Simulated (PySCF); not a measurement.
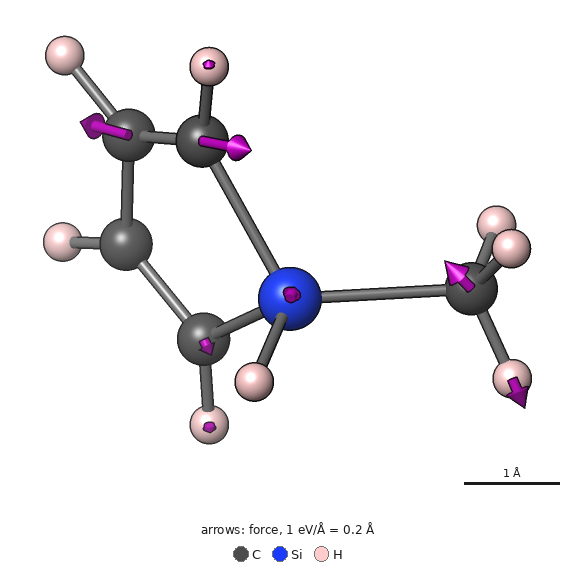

Starting geometry of C5H8Si with the computed forces as purple arrows. A ball-and-stick model, seen from a free direction.

The start comes from GFN2-xTB. Its atoms were then displaced at random by about 0.01 Å.

These are results of PySCF, PBE0-D3(BJ)/def2-SVP geometry optimisation, gas phase, not measurements. 

Q: Is this structure relaxed? If not, where do the atoms go?

A: It isn't relaxed: the largest force vector, on a C atom, is 4.10 eV/Å. The final displacements follow the starting forces only in part (cosine between the two patterns 0.51). The largest move after the best rigid fit is that of an H atom, 0.058 Å. Largest moves by element: H 0.058 Å, C 0.054 Å, Si 0.033 Å. Some distances before and after: C–C 1.290 → 1.350 Å, C–H 1.054 → 1.101 Å, C–Si 1.920 → 1.878 Å, C–Si 1.901 → 1.877 Å. Among the angles between lasting bonds that change: C–Si–C 88.3° → 92.2°, Si–C–H 127.4° → 130.9°, Si–C–C 109.9° → 107.0°. After 7 geometry steps the energy has fallen by 0.235 eV.

Time and hardware: the PBE0-D3(BJ)/def2-SVP geometry optimisation behind this (14 atoms in its input) took 83 s on one thread of Arm Neoverse V1, with a peak memory of 0.49 GiB. The host was shared with other jobs.
